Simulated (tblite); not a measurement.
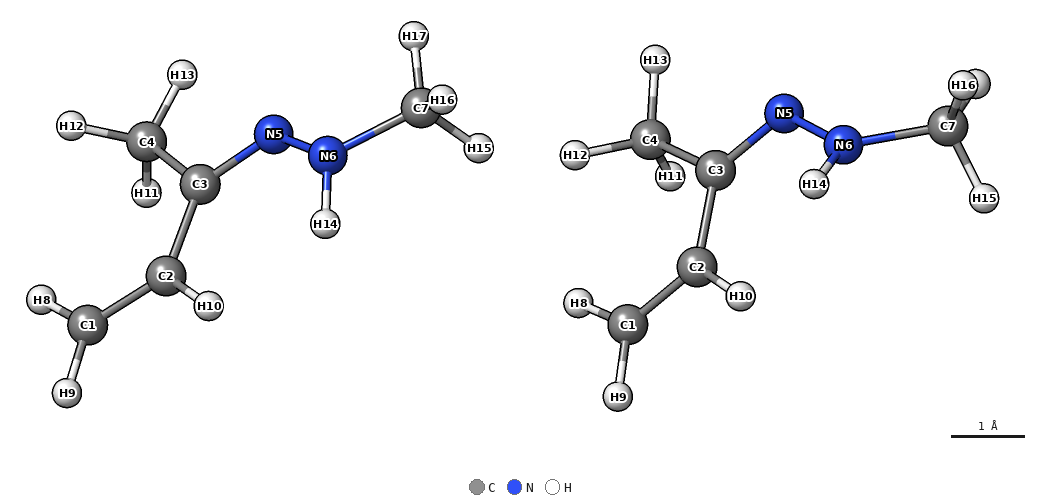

Two geometries of C$_{5}$H$_{10}$N$_{2}$, drawn at one scale. One is the start of a relaxation, the other its converged end. Style: ball-and-stick. Shown at a tilt.

Method: tblite 0.8.0, GFN2-xTB geometry optimisation, gas phase. 

Which of the two is the end point?

Answer. The left one is the relaxed one. The largest move after the best rigid fit is that of H17, 0.97 Å. By element the largest moves are H 0.97 Å, N 0.32 Å, C 0.29 Å. Near-neighbour distances that change, for instance: N5–N6 1.384 → 1.331 Å, C7–H16 1.127 → 1.090 Å, N6–H14 1.053 → 1.018 Å, C1–H8 1.107 → 1.076 Å. Bond angles that change, for instance: N5–N6–C7 124.1° → 115.9°, C4–C3–N5 121.2° → 115.0°, N6–C7–H15 106.6° → 112.6°. The energy falls by 0.703 eV in 97 geometry steps.
